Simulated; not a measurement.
## Magnetic state of 1 ML Cr on W(110), 1 substrate layers from several starts

Wanted: the moments of 1 ML Cr on W(110), 1 substrate layers and the energy of each order that was tried.

Program: an electronic-structure code. Level of theory: PBE; plane-wave spin-polarised DFT, collinear, PAW, relaxation of atoms; PAW set soft_1. Results are calculated unless marked as measured.

### Step 1. The starting structure

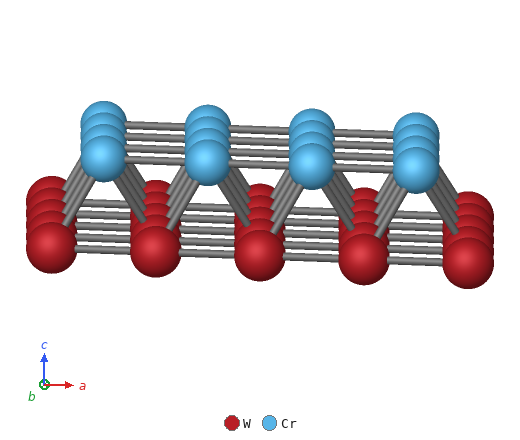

The cell as given, nearly edge on (tungsten red, chromium blue). 4×4×1 cells are drawn. Some periodic images of atoms are drawn too.

The cell holds 2 atoms: 1 W and 1 Cr. Its edges and angles: a = 2.741 Å, b = 2.741 Å, c = 16.126 Å, α = 90.0°, β = 90.0°, γ = 109.5°. pseudomorphic film on the measured substrate lattice, hard-sphere layer spacings, unrelaxed, 14 A of vacuum. Vacuum lies along c.

### Step 2. Coarse relaxation

The atoms that the input leaves free are moved downhill until their forces fall under the threshold; the cell stays fixed.

Input file input.yaml:

```yaml
crystal:
  lattice:
    - [1.582345, -2.237774, 0.0]
    - [1.582345, 2.237774, 0.0]
    - [0.0, 0.0, 16.126157]
  atoms:
    - { symbol: W, position: [0.0, 0.0, 0.434077] }
    - { symbol: Cr, position: [0.5, 0.5, 0.565923], spin: 2.5 }
magnetization:
  spin_polarized: true
kpoints:
  mp_grid: { grid: [10, 10, 1] }
hamiltonian:
  xc: pbe
  pseudopotentials: { kind: paw, paw: { folder: soft_1 } }
scf:
  occupations: { method: fermi_dirac, width: 0.15 }
  lower_state_search: "off"
relax:
  adjacent_minimum: "off"
  f_tol: 0.05
  max_steps: 40
```

Run with:

```bash
dft run input.yaml --threads 4 --pin off --max-ram 8192MiB --backend cpu --events-out ev --progress --plain --runs-dir out
```

Numbers of over 12 decimals in the logs are rounded to 6 here.

What it wrote:

```text
band count auto-derived: 21 (N_el = 28.0; filled up to band 14; 20 by the electrons, moments and atoms)
Engine: dft, aarch64-unknown-linux-gnu
Pseudopotentials: kind: paw
Pseudopotential: W, paw, valence charge 14, recommended cutoff 420 eV (normal), soft_1/W.paw
Pseudopotential: Cr, paw, valence charge 14, recommended cutoff 420 eV (normal), soft_1/Cr.paw
Functional definition: PBE
  parameter kappa = 0.804
  parameter beta = 0.066725
  exchange = pbe_x(kappa = kappa, mu = beta*pi^2/3)
  correlation = pbe_c(beta = beta)
Crystal: 2 atoms, lattice volume = 114.203 Å³
Basis set: ecut = 420 eV, 2275 PW (Γ), exchange–correlation on 40×40×216 points (8 copies of the dense FFT grid, shifted against one another)
Bands: 21, of which v1, the nominal top of the filled ones, is band 14 counted from 1 (13 counted from 0)
Symmetry: 4 space group operations
Space group: Cmm2 (ITA 35), of the structure as read, at distance tolerance 4.9e-5 Å
Magnetic group: BNS 35.165 (UNI 263), of the structure as read, at distance tolerance 4.9e-5 Å
k-points: 31 of 100
Non-local potential: W, projectors of the file, l = 0: 3, l = 1: 2, l = 2: 2, l = 3: 1
Non-local potential: Cr, projectors of the file, l = 0: 3, l = 1: 2, l = 2: 3, l = 3: 1
PAW form: soft (Blöchl's): semilocal exchange-correlation on the pseudo side does not see the compensation charge
PAW one-centre angular grid: W, 590 points (default); XC on 64 Gauss nodes
PAW one-centre angular grid: Cr, 590 points (default); XC on 64 Gauss nodes
Initial density: superposition of atomic densities (neutral atoms: chi_scale 0, normalization atom)
Starting moments: Σ|m| = 2.5 μB on 1 of 2 sites
Initial wavefunctions: pseudopotential atomic-orbital guess
Functional: x = pbe(κ = 0.804, μ = 0.219515), c = pbe(β = 0.066725)
SCF iter   1: F=—  HF=-13764.196459 eV  |F-HF|=—  |Δ(HF+E_count)|=         —  Δρ=1.15e-1 (↑1.15e-1 ↓3.60e-2)  dr2=6.70e1  dr2_m=2.28e0  M=1.296 μB ∫|m|=1.652 μB  β_m=0.30  ethr=3.10e-3  ⟨swp⟩=7.3  Hψ=6840  notcnv=0
preconditioner: auto → LDOS  [metal: Δε(μ)=0.045 eV  Ē_g=5.644 eV  σ=0.150 eV  W_gap=0.08  n_scr=10 (ndim 8)  ℏωp=12.0 eV  f_vac=0.599  D(μ)=2.56/eV (n_scr^D=10)]
spin=Collinear: LDOS preconditioning applied to the charge; magnetization (m = ρ↑ − ρ↓) channel mixes plain (no charge-response kernel on spin).
SCF iter   2: F=—  HF=-13761.375748 eV  |F-HF|=—  |Δ(HF+E_count)|=    2.82e0  Δρ=5.18e-2 (↑5.18e-2 ↓2.26e-2)  dr2=2.29e1  dr2_m=4.41e-1  M=1.636 μB ∫|m|=1.998 μB  β_m=0.30  ethr=3.10e-3  ⟨swp⟩=2.7  Hψ=3183  notcnv=0
SCF iter   3: F=—  HF=-13760.517177 eV  |F-HF|=—  |Δ(HF+E_count)|=   8.59e-1  Δρ=1.33e-2 (↑1.14e-2 ↓1.33e-2)  dr2=5.12e-1  dr2_m=2.45e-2  M=1.973 μB ∫|m|=2.353 μB  β_m=1.00  ethr=3.10e-3  ⟨swp⟩=3.0  Hψ=3022  notcnv=0
SCF iter   4: F=—  HF=-13760.575710 eV  |F-HF|=—  |Δ(HF+E_count)|=   5.85e-2  Δρ=1.61e-2 (↑1.61e-2 ↓5.04e-3)  dr2=1.06e0  dr2_m=4.49e-2  M=1.768 μB ∫|m|=2.227 μB  β_m=0.30  ethr=1.83e-3  ⟨swp⟩=2.3  Hψ=2877  notcnv=0
SCF iter   5: F=—  HF=-13760.540340 eV  |F-HF|=—  |Δ(HF+E_count)|=   3.54e-2  Δρ=4.53e-3 (↑3.03e-3 ↓4.53e-3)  dr2=1.77e-1  dr2_m=2.89e-3  M=1.838 μB ∫|m|=2.298 μB  β_m=1.00  ethr=1.83e-3  ⟨swp⟩=2.3  Hψ=1817  notcnv=0
SCF iter   6: F=—  HF=-13760.551837 eV  |F-HF|=—  |Δ(HF+E_count)|=   1.15e-2  Δρ=2.47e-3 (↑2.47e-3 ↓2.12e-3)  dr2=2.63e-2  dr2_m=1.90e-4  M=1.829 μB ∫|m|=2.304 μB  β_m=1.00  ethr=6.33e-4  ⟨swp⟩=1.8  Hψ=1755  notcnv=0
SCF iter   7: F=—  HF=-13760.550980 eV  |F-HF|=—  |Δ(HF+E_count)|=   8.57e-4  Δρ=1.58e-3 (↑5.34e-4 ↓1.58e-3)  dr2=9.95e-3  dr2_m=7.20e-4  M=1.800 μB ∫|m|=2.276 μB  β_m=0.30  ethr=9.41e-5  ⟨swp⟩=2.1  Hψ=1704  notcnv=0
SCF iter   8: F=—  HF=-13760.551562 eV  |F-HF|=—  |Δ(HF+E_count)|=   5.82e-4  Δρ=1.69e-3 (↑1.69e-3 ↓9.81e-4)  dr2=1.80e-3  dr2_m=1.82e-3  M=1.779 μB ∫|m|=2.253 μB  β_m=0.30  ethr=3.55e-5  ⟨swp⟩=1.5  Hψ=1388  notcnv=0
[...]
SCF iter  42: F=—  HF=-13760.575729 eV  |F-HF|=—  |Δ(HF+E_count)|=   1.55e-4  Δρ=2.16e-4 (↑2.16e-4 ↓6.76e-5)  dr2=6.80e-5  dr2_m=1.45e-5  M=-0.071 μB ∫|m|=0.095 μB  β_m=0.92  ethr=2.11e-8  ⟨swp⟩=4.2  Hψ=3300  notcnv=0
SCF iter  43: F=—  HF=-13760.575874 eV  |F-HF|=—  |Δ(HF+E_count)|=   1.46e-4  Δρ=3.82e-4 (↑3.82e-4 ↓3.27e-4)  dr2=5.56e-4  dr2_m=4.36e-6  M=0.029 μB ∫|m|=0.037 μB  β_m=0.96  ethr=2.11e-8  ⟨swp⟩=5.5  Hψ=4513  notcnv=0  recentre
SCF iter  44: F=—  HF=-13760.575818 eV  |F-HF|=—  |Δ(HF+E_count)|=   5.61e-5  Δρ=1.96e-4 (↑1.84e-4 ↓1.96e-4)  dr2=1.66e-4  dr2_m=9.98e-7  M=0.003 μB ∫|m|=0.003 μB  β_m=0.98  ethr=2.11e-8  ⟨swp⟩=2.8  Hψ=2611  notcnv=0
SCF iter  45: F=—  HF=-13760.575808 eV  |F-HF|=—  |Δ(HF+E_count)|=   1.06e-5  Δρ=1.48e-4 (↑1.48e-4 ↓1.46e-4)  dr2=9.52e-5  dr2_m=4.78e-7  M=0.008 μB ∫|m|=0.010 μB  β_m=0.96  ethr=2.11e-8  ⟨swp⟩=2.1  Hψ=1941  notcnv=0
SCF iter  46: F=—  HF=-13760.575799 eV  |F-HF|=—  |Δ(HF+E_count)|=   8.77e-6  Δρ=1.23e-4 (↑1.23e-4 ↓9.54e-5)  dr2=5.10e-5  dr2_m=5.52e-7  M=0.016 μB ∫|m|=0.021 μB  β_m=0.86  ethr=2.11e-8  ⟨swp⟩=2.1  Hψ=4131  notcnv=0
iter 47 did not close the SCF: its close was put off for a magnetic moment that had not settled (scf_convergence_deferred on its scf_iter line)
SCF iter  47: F=-13760.575793 eV  HF=-13760.575793 eV  |F-HF|=6.32e-7  |Δ(HF+E_count)|=   5.75e-6  Δρ=1.49e-5 (↑1.49e-5 ↓9.85e-6)  dr2=7.96e-7  dr2_m=2.66e-8  M=0.003 μB ∫|m|=0.004 μB  β_m=0.89  ethr=2.11e-8  ⟨swp⟩=4.0  Hψ=3614  notcnv=0
SCF iter  48: F=-13760.575793 eV  HF=-13760.575793 eV  |F-HF|=6.18e-10  |Δ(HF+E_count)|=   4.06e-8  Δρ=2.53e-6 (↑2.53e-6 ↓2.12e-6)  dr2=8.15e-9  dr2_m=3.73e-9  M=-0.000 μB ∫|m|=0.000 μB  ethr=2.84e-9  ⟨swp⟩=1.1  Hψ=3605  notcnv=0
WARN: the starting moments were not kept: the SCF closed with an absolute magnetisation of 3.0e-4 μB, where they sum to 2.5 μB in size (1 site). That is at most 0.1 of that sum. Measured as dr2_m measures the in/out step, that magnetisation stands 6.3e-8 eV from none, at or under the dr2_threshold of 6.3e-5 eV: it is no larger than a step whose dr2_m would equal this threshold. The system may hold no moment; this SCF [...]
SCF 1 converged in 48 iterations: F = -13760.575793 eV  dr2 = 8.15e-9
[...]
relax step   1: F+E_penalty+E_count = -13760.57579323 eV  Δ(F+E_penalty+E_count) = +0.000e0 eV  max|allowed force component| = 1.816e0 eV/Å  Δτ_max = 0.0000 Å  (48 SCF iters, dr2 threshold 6.25e-5 eV, accepted)
[...]
relax step   2: F+E_penalty+E_count = -13760.90945215 eV  Δ(F+E_penalty+E_count) = -3.337e-1 eV  max|allowed force component| = 7.211e-1 eV/Å  Δτ_max = 0.1950 Å  (11 SCF iters, dr2 threshold 1.00e-4 eV, accepted)
[...]
relax step   4: F+E_penalty+E_count = -13760.93266041 eV  Δ(F+E_penalty+E_count) = -2.528e-8 eV  max|allowed force component| = 3.875e-2 eV/Å  Δτ_max = 0.0000 Å  (7 SCF iters, accepted)
SCF converged after 7 iterations
Magnetization: 0.0000 μB (14.0000 up, 14.0000 down)
Absolute magnetization: 0.0000 μB (∫|ρ↑−ρ↓|, with the PAW one-centre terms)
Spin contamination: 0.0000 ħ² per cell (⟨S²⟩ above its minimum at these occupations)
Per-site moments (μB) at R_I (Å): [(-2.4755357886079313e-6, 0.990772), (2.1953600594333115e-5, 0.990772)]
Free energy (F): -13760.932660 eV
Harris-Foulkes:  -13760.932660 eV  (|F-HF|=6.55e-11)
Internal energy: -13760.742179 eV  (E = F + TS)
E sigma→0 (E₀):  -13760.837420 eV
Entropy (-TS):   -0.190481 eV (-95.241 meV/atom)
Fermi energy:    1.813693 eV
--- Per-component energies (eV) ---
  E_band       = -752.515231
  E_kinetic    = 721.876161
  E_local      = -18468.337882  (includes V_loc(G=0)·N_el)
  E_nonlocal   = 19.424738
  E_hartree    = 8891.994921
  E_xc         = -380.293658
  E_vxc        = -374.329259  (∫ρ·V_xc dr)
  E_paw        = -9798.051099  (= ΣΔE_a)
  E_vpaw       = -435.139720  (= ΣTr[D̂ρ^β])
  E_aug_tail   = 0.000989  (compensation charges beyond the density's cutoff)
  E_ewald      = 5252.643650
  E_smearing   = -0.190481  (= −TS)
  E_closure    = 0.000000  (closes the sum)
  Σ components = -13760.932660   (vs F -13760.932660, Δ=0.00e0)
--- Forces (eV/Å), atoms counted from 1 ---
  atom   1  W      0.00000000     0.00000000     0.03874661
  atom   2  Cr     0.00000000     0.00000000    -0.03874601
  max |Σ_I F_I| component: 6.02e-7 eV/Å
--- Relaxed structure (4 steps of the walk, 4 accepted, 0 SCFs on fresh bases) ---
  F+E_penalty+E_count = -13760.93266041 eV   max|allowed force component| = 3.875e-2 eV/Å
  atoms:
    - { symbol: W, position: [0.0, 0.0, 0.443974] }
    - { symbol: Cr, position: [0.5, 0.5, 0.556026] }
```

The job ended after 38 s (4 threads of Arm Neoverse V1, shared host; peak memory 0.51 GiB).

Step by step:

```
step  energy less that of the first step (eV)  largest force component (eV/Å)
   1                                   0.0000                          1.8162
   2                                  -0.3337                          0.7211
   3                                  -0.3569                          0.0387
   4                                  -0.3569                          0.0387
```

Forces are held to the 4 operations that the run works with; a distortion that breaks them can't arise in this run.

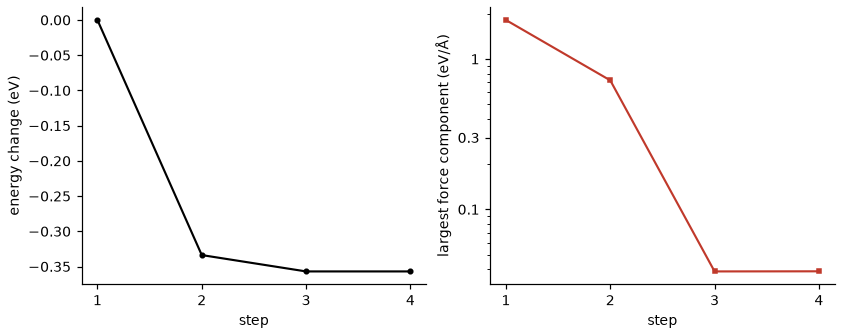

Energy and largest force along the relaxation.

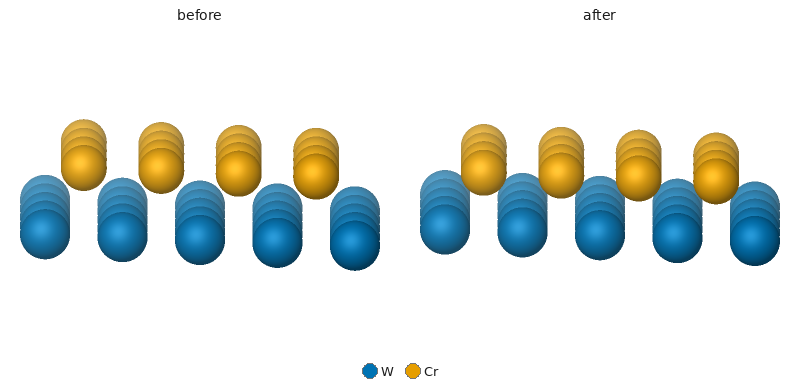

The structure before and after the relaxation, drawn at the same scale.

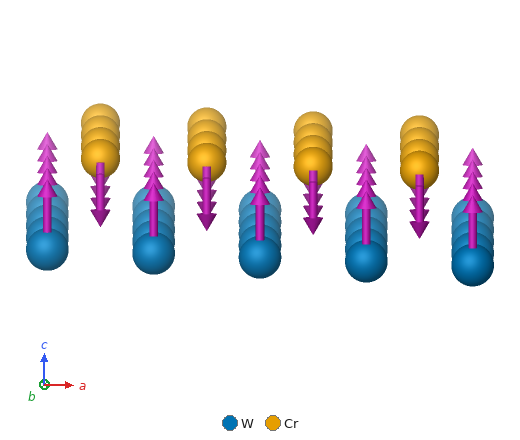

Displacements in the relaxation, exaggerated; the longest in the cell stands for 0.16 Å. 4×4×1 cells are drawn. Some periodic images of atoms are drawn too.

The atoms that moved most (Å):

```
atom     dx     dy      dz  length
  W1  0.000  0.000   0.160   0.160
 Cr2  0.000  0.000  -0.160   0.160
```

The relaxed structure:

```
W Cr
1.0
     1.58234   -2.23777    0.00000
     1.58234    2.23777    0.00000
     0.00000    0.00000   16.12616
W Cr
1 1
Cartesian
  0.0000 0.0000 7.1596
  1.5823 0.0000 8.9666
```

The relaxation ends 178 meV an atom lower, with a largest force component of 0.039 eV/Å.

### Step 3. Relaxing the structure

The relaxation goes on from the geometry reached so far.

input.yaml, the sections that differ from step 2:

```yaml
crystal:
  lattice:
    - [1.582345, -2.237774, 0.0]
    - [1.582345, 2.237774, 0.0]
    - [0.0, 0.0, 16.126157]
  atoms:
    - { symbol: W, position: [0.0, 0.0, 0.4439737] }
    - { symbol: Cr, position: [0.5, 0.5, 0.5560263], spin: 2.5 }
kpoints:
  mp_grid: { grid: [14, 14, 1] }
relax:
  adjacent_minimum: "off"
  f_tol: 0.01
  max_steps: 60
# magnetization, hamiltonian, scf: as in step 2
```

What it wrote:

```text
[...]
Crystal: 2 atoms, lattice volume = 114.203 Å³
Basis set: ecut = 420 eV, 2275 PW (Γ), exchange–correlation on 40×40×216 points (8 copies of the dense FFT grid, shifted against one another)
Bands: 21, of which v1, the nominal top of the filled ones, is band 14 counted from 1 (13 counted from 0)
Symmetry: 4 space group operations
[...]
k-points: 57 of 196
[...]
Starting moments: Σ|m| = 2.5 μB on 1 of 2 sites
[...]
SCF iter   1: F=—  HF=-13764.465599 eV  |F-HF|=—  |Δ(HF+E_count)|=         —  Δρ=1.11e-1 (↑1.11e-1 ↓3.54e-2)  dr2=5.35e1  dr2_m=2.44e0  M=1.128 μB ∫|m|=1.575 μB  β_m=0.30  ethr=3.10e-3  ⟨swp⟩=7.4  Hψ=13228  notcnv=0
[...]
SCF iter  13: F=—  HF=-13760.889643 eV  |F-HF|=—  |Δ(HF+E_count)|=   5.36e-3  Δρ=5.95e-3 (↑5.95e-3 ↓5.62e-3)  dr2=2.14e-4  dr2_m=3.50e-2  M=0.695 μB ∫|m|=1.042 μB  β_m=0.30  ethr=1.75e-8  ⟨swp⟩=3.3  Hψ=5487  notcnv=0
[...]
spin-set hold released at iteration 13 (site moments contracting): the magnetisation degrees of freedom join the quasi-Newton model from the next iteration; the mixer history was flushed
SCF iter  14: F=—  HF=-13760.894441 eV  |F-HF|=—  |Δ(HF+E_count)|=   4.80e-3  Δρ=5.58e-3 (↑5.58e-3 ↓5.27e-3)  dr2=3.04e-4  dr2_m=3.07e-2  M=0.655 μB ∫|m|=0.986 μB  β_m=0.15  ethr=1.75e-8  ⟨swp⟩=3.7  Hψ=5538  notcnv=0
[...]
SCF iter  25: F=-13760.936543 eV  HF=-13760.936543 eV  |F-HF|=2.15e-10  |Δ(HF+E_count)|=   1.57e-9  Δρ=4.02e-7 (↑3.89e-7 ↓4.02e-7)  dr2=8.01e-11  dr2_m=1.47e-10  M=0.000 μB ∫|m|=0.000 μB  ethr=1.25e-11  ⟨swp⟩=1.0  Hψ=6653  notcnv=0
[...]
SCF 1 converged in 25 iterations: F = -13760.936543 eV  dr2 = 8.01e-11
[...]
relax step   1: F+E_penalty+E_count = -13760.93654319 eV  Δ(F+E_penalty+E_count) = +0.000e0 eV  max|allowed force component| = 4.626e-2 eV/Å  Δτ_max = 0.0000 Å  (25 SCF iters, dr2 threshold 2.50e-6 eV, accepted)
[...]
relax step   2: F+E_penalty+E_count = -13760.93664976 eV  Δ(F+E_penalty+E_count) = -1.066e-4 eV  max|allowed force component| = 7.816e-3 eV/Å  Δτ_max = 0.0020 Å  (10 SCF iters, dr2 threshold 1.34e-7 eV, accepted)
[...]
relax step   3: F+E_penalty+E_count = -13760.93664976 eV  Δ(F+E_penalty+E_count) = -5.712e-10 eV  max|allowed force component| = 7.812e-3 eV/Å  Δτ_max = 0.0000 Å  (2 SCF iters, accepted)
SCF converged after 2 iterations
Magnetization: 0.0000 μB (14.0000 up, 14.0000 down)
Absolute magnetization: 0.0000 μB (∫|ρ↑−ρ↓|, with the PAW one-centre terms)
[...]
Per-site moments (μB) at R_I (Å): [(-7.98887037013146e-7, 0.989551), (6.961230581567899e-6, 0.989551)]
Free energy (F): -13760.936650 eV
[...]
Internal energy: -13760.751865 eV  (E = F + TS)
E sigma→0 (E₀):  -13760.844258 eV
Entropy (-TS):   -0.184784 eV (-92.392 meV/atom)
Fermi energy:    1.808498 eV
[...]
--- Forces (eV/Å), atoms counted from 1 ---
  atom   1  W      0.00000000     0.00000000     0.00781269
  atom   2  Cr     0.00000000     0.00000000    -0.00781216
  max |Σ_I F_I| component: 5.28e-7 eV/Å
--- Relaxed structure (3 steps of the walk, 3 accepted, 0 SCFs on fresh bases) ---
  F+E_penalty+E_count = -13760.93664976 eV   max|allowed force component| = 7.812e-3 eV/Å
  atoms:
    - { symbol: W, position: [0.0, 0.0, 0.444096] }
    - { symbol: Cr, position: [0.5, 0.5, 0.555904] }
```

Elapsed: 35 s, on 4 threads; peak memory 0.61 GiB; 2.2 min of CPU time.

No atom moved by 0.005 Å in the relaxation.

### Step 4. Order 1, typed as ferro +

The density is converged from the given moments; the state reached depends on that start.

All moments start parallel, the simplest order.

input.yaml, the sections that differ from step 3:

```yaml
crystal:
  lattice:
    - [1.582345, -2.237774, 0.0]
    - [1.582345, 2.237774, 0.0]
    - [0.0, 0.0, 16.126157]
  atoms:
    - { symbol: W, position: [0.0, 0.0, 0.44409572] }
    - { symbol: Cr, position: [0.5, 0.5, 0.55590428], spin: 2.5 }
scf:
  occupations: { method: fermi_dirac, width: 0.15 }
checkpoint:
  write: ground.run
  compress: false
  write_wavefunctions: false
  write_every: 100000
# magnetization, kpoints, hamiltonian: as in step 3
# relax: removed
```

What it wrote:

```text
[...]
Crystal: 2 atoms, lattice volume = 114.203 Å³
Basis set: ecut = 420 eV, 2275 PW (Γ)
Bands: 21, of which v1, the nominal top of the filled ones, is band 14 counted from 1 (13 counted from 0)
Symmetry: 4 space group operations
[...]
k-points: 57 of 196
[...]
Starting moments: Σ|m| = 2.5 μB on 1 of 2 sites
[...]
SCF iter   1: F=—  HF=-13764.129253 eV  |F-HF|=—  |Δ(HF+E_count)|=         —  Δρ=8.43e-2 (↑8.43e-2 ↓2.77e-2)  dr2=1.87e1  dr2_m=2.07e0  M=0.677 μB ∫|m|=0.887 μB  β_m=0.30  ethr=3.10e-3  ⟨swp⟩=7.4  Hψ=13234  notcnv=0
[...]
SCF iter  15: F=-13760.936643 eV  HF=-13760.936643 eV  |F-HF|=6.37e-11  |Δ(HF+E_count)|=  8.91e-11  Δρ=1.81e-7 (↑1.81e-7 ↓1.36e-7)  dr2=1.31e-10  dr2_m=5.25e-12  M=0.000 μB ∫|m|=0.000 μB  ethr=3.54e-12  ⟨swp⟩=2.2  Hψ=4490  notcnv=0
SCF 1 converged in 15 iterations: F = -13760.936643 eV  dr2 = 1.31e-10
[...]
SCF converged after 15 iterations
Magnetization: 0.0000 μB (14.0000 up, 14.0000 down)
Absolute magnetization: 0.0000 μB (∫|ρ↑−ρ↓|, with the PAW one-centre terms)
[...]
Per-site moments (μB) at R_I (Å): [(-1.3816732673175105e-6, 0.989551), (9.011071999409273e-6, 0.989551)]
Free energy (F): -13760.936643 eV
[...]
Internal energy: -13760.751858 eV  (E = F + TS)
E sigma→0 (E₀):  -13760.844250 eV
Entropy (-TS):   -0.184784 eV (-92.392 meV/atom)
Fermi energy:    1.808478 eV
[...]
```

The job ended after 12 s (4 threads; peak memory 0.59 GiB).

The site moment vanishes on all atoms.

The run ends non-magnetic by the rule used here (no moment over 0.15 μB; the largest is 0.000).

(Part 1 of 2 ends here.)

[Logs and program files are shortened in this print: banners, set-up blocks, solver, clock and traceback lines can be left out without a mark of their own.]

[Logs are printed without paths, hosts, clocks, repeated set-up lines and the standing remarks that a program may print on its own settings, such as how far it seeks lower states.]

[Hosts, paths, dates, database ids (printed as entryN), source tags and the programs' standing remarks are cut or masked in the printed files.]

[Where a cell is said to come from a database of computed structures, the database is the Materials Project.]
